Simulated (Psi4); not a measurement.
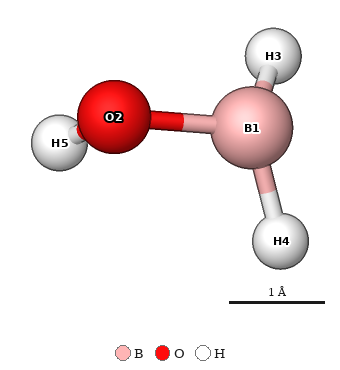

Fig. 1: The input geometry (ball-and-stick view, seen at a tilt; atoms are numbered from 1 in the order of the input). Bond lengths as drawn: B–H 1.27 Å, B–O 1.53 Å and H–O 0.96 Å.

**Single-point calculation of BH₃O (charge −1) (part 1 of 2)**

BH₃O, charge −1, multiplicity 2, SMILES [BH2-]O, computed with CCSD/def2-TZVPP, UHF (Psi4 1.11).

The geometry comes from this level: GFN2-xTB.

## The input (run_ase.py)
```python
import numpy as np
from ase.calculators.psi4 import Psi4
from ase import Atoms

a = Atoms(['B', 'O', 'H', 'H', 'H'], positions=[
    [-0.558550, -0.234200, 0.180320],
    [0.255120, 1.054670, 0.280220],
    [0.033680, -1.207330, 0.735040],
    [-0.823360, -0.530130, -1.022660],
    [1.093110, 0.916990, -0.172930],
])
calc = Psi4(atoms=a, method='ccsd', basis='def2-TZVPP', memory='1600MB', num_threads=1, charge=-1, multiplicity=2, label='psi4-calc', reference='uhf')
calc.psi4.set_options({'puream': True, 'e_convergence': 1e-09, 'd_convergence': 1e-08, 'scf_type': 'pk', 'num_frozen_docc': 2, 'maxiter': 200})
a.calc = calc

print(f'energy: {a.get_potential_energy():.6f} eV')
```

Machine: 1 thread of Intel Xeon (Granite Rapids), 128 GiB of memory available, shared host.

Run as:
```bash
python run_ase.py
```

## Log
```
=> Loading Basis Set <=

    Name: DEF2-TZVPP
    Role: ORBITAL
    Keyword: BASIS

         ---------------------------------------------------------
                                   SCF
                              UHF Reference
                        1 Threads,   1525 MiB Core
         ---------------------------------------------------------

  ==> Geometry <==

    Molecular point group: c1
    Full point group: C1

    Geometry (in Angstrom), charge = -1, multiplicity = 2:

       Center              X                  Y                   Z               Mass
    ------------   -----------------  -----------------  -----------------  -----------------
         B           -0.499843511304    -0.682588963859    -0.019600076562    11.009305360000
         O            0.313826488696     0.606281036141     0.080299923438    15.994914619570
         H            0.092386488696    -1.655718963859     0.535119923438     1.007825032230
         H           -0.764653511304    -0.978518963859    -1.222580076562     1.007825032230
         H            1.151816488696     0.468601036141    -0.372850076562     1.007825032230

  Running in c1 symmetry.

  Rotational constants: A =      4.84986  B =      0.79882  C =      0.76822 [cm^-1]
  Rotational constants: A = 145394.99750  B =  23948.00442  C =  23030.80569 [MHz]
  Nuclear repulsion =   28.051313121184283

  Charge       = -1
  Multiplicity = 2
  Electrons    = 17
  Nalpha       = 9
  Nbeta        = 8

  ==> Algorithm <==

  SCF Algorithm Type is PK.
  DIIS enabled.
  MOM disabled.
  Fractional occupation disabled.
  Guess Type is SAD.
  Energy threshold   = 1.00e-09
  Density threshold  = 1.00e-08
  Integral threshold = 1.00e-12

  ==> Primary Basis <==

  Basis Set: DEF2-TZVPP
    Blend: DEF2-TZVPP
    Number of shells: 40
    Number of basis functions: 104
    Number of Cartesian functions: 117
    Spherical Harmonics?: true
    Max angular momentum: 3

  ==> Integral Setup <==

  Using in-core PK algorithm.
   Calculation information:
      Number of atoms:                   5
      Number of AO shells:              40
      Number of primitives:             64
      Number of atomic orbitals:       117
      Number of basis functions:       104

      Integral cutoff                 1.00e-12
      Number of threads:                 1

  Performing in-core PK
  Using 29817060 doubles for integral storage.
  We computed 333264 shell quartets total.
  Whereas there are 336610 unique shell quartets.

  ==> DiskJK: Disk-Based J/K Matrices <==

    J tasked:                  Yes
    K tasked:                  Yes
    wK tasked:                  No
    Memory [MiB]:             1144
    Schwarz Cutoff:          1E-12

  Minimum eigenvalue in the overlap matrix is 1.4624464551E-03.
  Reciprocal condition number of the overlap matrix is 2.3105407137E-04.
    Using symmetric orthogonalization.

  ==> Pre-Iterations <==

  SCF Guess: Superposition of Atomic Densities via on-the-fly atomic UHF (no occupation information).

   -------------------------
    Irrep   Nso     Nmo
   -------------------------
     A        104     104
   -------------------------
    Total     104     104
   -------------------------

  ==> Iterations <==

                        Total Energy        Delta E     RMS |[F,P]|

   @UHF iter SAD:  -100.27148309185414   -1.00271e+02   0.00000e+00
   @UHF iter   1:  -101.16492471064360   -8.93442e-01   4.87312e-03 ADIIS/DIIS
   @UHF iter   2:  -101.24566976646761   -8.07451e-02   3.37294e-03 ADIIS/DIIS
   @UHF iter   3:  -101.28770258907247   -4.20328e-02   3.63233e-04 ADIIS/DIIS
   @UHF iter   4:  -101.28903597716933   -1.33339e-03   1.25281e-04 ADIIS/DIIS
   @UHF iter   5:  -101.28928882240017   -2.52845e-04   3.98082e-05 DIIS
   @UHF iter   6:  -101.28933259615444   -4.37738e-05   1.58453e-05 DIIS
   @UHF iter   7:  -101.28934141601448   -8.81986e-06   6.43337e-06 DIIS
   @UHF iter   8:  -101.28934280713707   -1.39112e-06   2.57032e-06 DIIS
   @UHF iter   9:  -101.28934298673484   -1.79598e-07   9.39119e-07 DIIS
   @UHF iter  10:  -101.28934300751092   -2.07761e-08   3.07018e-07 DIIS
   @UHF iter  11:  -101.28934300994705   -2.43612e-09   9.23071e-08 DIIS
   @UHF iter  12:  -101.28934301017898   -2.31935e-10   2.91829e-08 DIIS
   @UHF iter  13:  -101.28934301020109   -2.21121e-11   1.22677e-08 DIIS
   @UHF iter  14:  -101.28934301020556   -4.46221e-12   3.45456e-09 DIIS
  Energy and wave function converged.

  ==> Post-Iterations <==

   @Spin Contamination Metric:   4.812193533E-03
   @S^2 Expected:                7.500000000E-01
   @S^2 Observed:                7.548121935E-01
   @S   Expected:                5.000000000E-01
   @S   Observed:                5.000000000E-01

    Orbital Energies [Eh]
    ---------------------

    Alpha Occupied:

       1A    -20.303674     2A     -7.363765     3A     -1.072798
       4A     -0.471761     5A     -0.390475     6A     -0.296869
       7A     -0.270983     8A     -0.168066     9A     -0.033085

    Alpha Virtual:

      10A      0.317950    11A      0.337906    12A      0.368833
      13A      0.386124    14A      0.435434    15A      0.473413
      16A      0.490351    17A      0.685364    18A      0.729691
      19A      0.744180    20A      0.753385    21A      0.824702
      22A      0.837160    23A      0.885596    24A      0.906508
      25A      0.916961    26A      0.994616    27A      1.026069
      28A      1.029424    29A      1.149379    30A      1.162591
      31A      1.176921    32A      1.262767    33A      1.280678
      34A      1.307039    35A      1.353665    36A      1.434414
      37A      1.450011    38A      1.555141    39A      1.691499
      40A      1.797463    41A      1.842935    42A      1.869035
      43A      2.069902    44A      2.210571    45A      2.237428
      46A      2.239697    47A      2.273727    48A      2.383042
      49A      2.398287    50A      2.433585    51A      2.499971
      52A      2.526823    53A      2.597839    54A      2.671549
      55A      2.705720    56A      2.759690    57A      2.894338
      58A      2.894897    59A      2.946937    60A      3.094132
      61A      3.340037    62A      3.502033    63A      3.518362
      64A      3.555072    65A      3.822934    66A      3.828831
      67A      3.910948    68A      3.944802    69A      3.951071
      70A      4.030793    71A      4.112390    72A      4.235544
      73A      4.243086    74A      4.387183    75A      4.435776
      76A      4.490236    77A      4.547976    78A      4.576932
      79A      4.638761    80A      4.693554    81A      4.742166
      82A      4.792734    83A      4.885180    84A      4.890820
      85A      4.909680    86A      5.056144    87A      5.099613
      88A      5.198395    89A      5.255711    90A      5.507576
      91A      6.110902    92A      6.149806    93A      6.315486
      94A      6.338612    95A      7.207823    96A      7.302095
      97A      7.347354    98A      7.385107    99A      7.488505
     100A      7.591748   101A      7.979354   102A      8.077331
     103A     15.993804   104A     45.319369

    Beta Occupied:

       1A    -20.302806     2A     -7.349851     3A     -1.069751
       4A     -0.444228     5A     -0.371319     6A     -0.292264
       7A     -0.260256     8A     -0.163077

    Beta Virtual:

       9A      0.317073    10A      0.324313    11A      0.347273
      12A      0.376848    13A      0.400929    14A      0.488104
      15A      0.494313    16A      0.548731    17A      0.710227
      18A      0.733907    19A      0.772571    20A      0.778837
      21A      0.846082    22A      0.861714    23A      0.902270
      24A      0.915012    25A      0.923326    26A      1.009954
      27A      1.035598    28A      1.038157    29A      1.157253
      30A      1.171197    31A      1.191006    32A      1.290426
      33A      1.292808    34A      1.314972    35A      1.400748
      36A      1.447894    37A      1.455768    38A      1.565908
      39A      1.695320    40A      1.806434    41A      1.850473
      42A      1.877174    43A      2.084774    44A      2.225908
      45A      2.242410    46A      2.262537    47A      2.288703
      48A      2.411408    49A      2.417895    50A      2.447699
      51A      2.514301    52A      2.553609    53A      2.622978
      54A      2.682260    55A      2.722873    56A      2.770708
      57A      2.900222    58A      2.905254    59A      2.955432
      60A      3.099549    61A      3.340902    62A      3.503926
      63A      3.523047    64A      3.557977    65A      3.823961
      66A      3.830284    67A      3.912082    68A      3.947534
      69A      3.953452    70A      4.033006    71A      4.116173
      72A      4.238785    73A      4.246106    74A      4.389430
      75A      4.437533    76A      4.491911    77A      4.549051
      78A      4.577467    79A      4.641296    80A      4.697200
      81A      4.744101    82A      4.794016    83A      4.889762
      84A      4.892075    85A      4.911800    86A      5.058656
      87A      5.102198    88A      5.200934    89A      5.257633
      90A      5.509247    91A      6.111303    92A      6.150622
      93A      6.315957    94A      6.339132    95A      7.209078
      96A      7.302314    97A      7.348999    98A      7.386580
      99A      7.488591   100A      7.592450   101A      7.981430
     102A      8.078569   103A     16.006542   104A     45.320326

    Final Occupation by Irrep:
              A
    DOCC [     8 ]
    SOCC [     1 ]
    NA   [     9 ]
    NB   [     8 ]

  @UHF Final Energy:  -101.28934301020556

   => Energetics <=

    Nuclear Repulsion Energy =             28.0513131211842826
    One-Electron Energy =                -198.0562836379474732
    Two-Electron Energy =                  68.7156275065576381
    Total Energy =                       -101.2893430102055561

  UHF NO Occupations:
  HONO-2 :    7  A 1.9995193
  HONO-1 :    8  A 1.9983941
  HONO-0 :    9  A 1.0000000
  LUNO+0 :   10  A 0.0016059
  LUNO+1 :   11  A 0.0004807
  LUNO+2 :   12  A 0.0002050
  LUNO+3 :   13  A 0.0001024

Computation Completed

Properties will be evaluated at   0.000000,   0.000000,   0.000000 [a0]

Properties computed using the SCF density matrix

 Multipole Moments:

 ------------------------------------------------------------------------------------
     Multipole            Electronic (a.u.)      Nuclear  (a.u.)        Total (a.u.)
 ------------------------------------------------------------------------------------

 L = 1.  Multiply by 2.5417464519 to convert [e a0] to [Debye]
 Dipole X            :          0.2874290            0.9277494            1.2151784
 Dipole Y            :          2.1927459           -1.3763507            0.8163952
 Dipole Z            :          0.7025351           -0.9749309           -0.2723959
 Magnitude           :                                                    1.4890800

 ------------------------------------------------------------------------------------

	total time  =          3 seconds =       0.05 minutes
 MINTS: Wrapper to libmints.
```

Run time: the Psi4 run behind this (5 atoms in its input) took 59 s (wall time) on one thread of Intel Xeon 6975P-C (Granite Rapids). The machine was shared with other jobs.
